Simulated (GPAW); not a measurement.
# Cu: crystal density minus free atoms

Cu in the cubic space group Fm3̄m, with a = 3.610 Å. Plotted is the density by PBE in GPAW (a 900 eV cutoff and 23 × 23 × 23 k-points) minus the superposed densities of free spherical atoms, in a plane that holds the shortest Cu–Cu distance. Red marks more electrons than in the free atoms, blue fewer; grey discs hide the 0.65 Å about each nucleus in or near the plane.

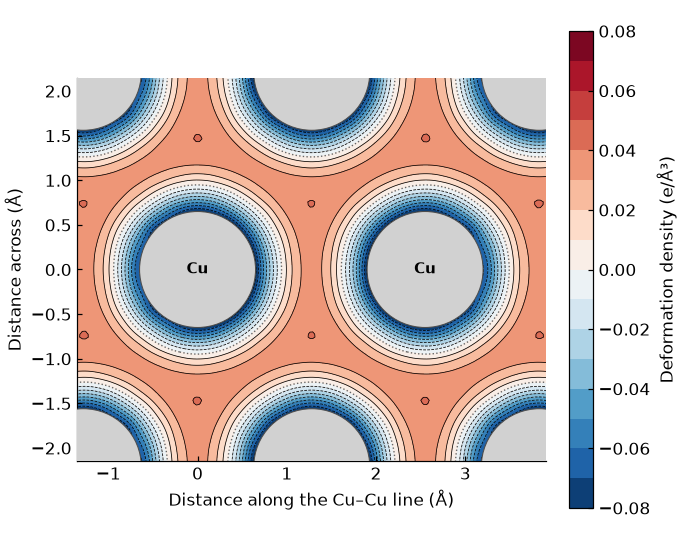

The two atoms are 2.55 Å apart, and the deformation density between them is highest about halfway, at 0.037 e/Å³. There is no strong ridge between the nuclei, as is usual for metals, whose bonding electrons are spread over the whole crystal. In the whole cell, more than half an ångström from the nuclei, the deformation density runs from −0.162 to 0.047 e/Å³.

Values given without a source come from calculations.

The run (GPAW, SCF and density, PBE, Cu, 1 atom, k-mesh 23×23×23, cutoff 900 eV) took 17 s on 4 MPI ranks of Arm Neoverse V1, shared host.
